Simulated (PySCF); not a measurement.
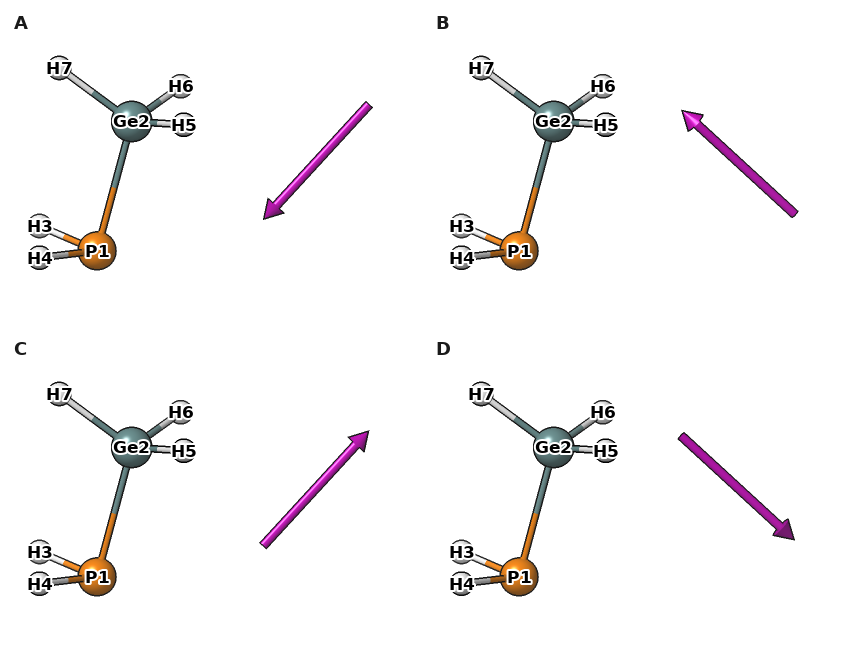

The same molecule four times, each with an arrow. The geometry was computed by an optimisation with PBE0-D3(BJ)/def2-SVP. No frequency run is at hand to confirm it as a minimum. Properties computed with PBE0/def2-SVPD, gas phase (PySCF 2.14.0).

**Which arrow points along the dipole moment, from the negative to the positive end?**

B. The dipole moment is 0.69 D; it points from the side of P1 to the side of H7 (the outermost atoms at the two ends).

The TDDFT PBE0/def2-SVPD run behind this (7 atoms in its input) took 10 s of wall time on one thread of Arm Neoverse V2, with a peak memory of 0.44 GiB. The host was shared with other jobs.
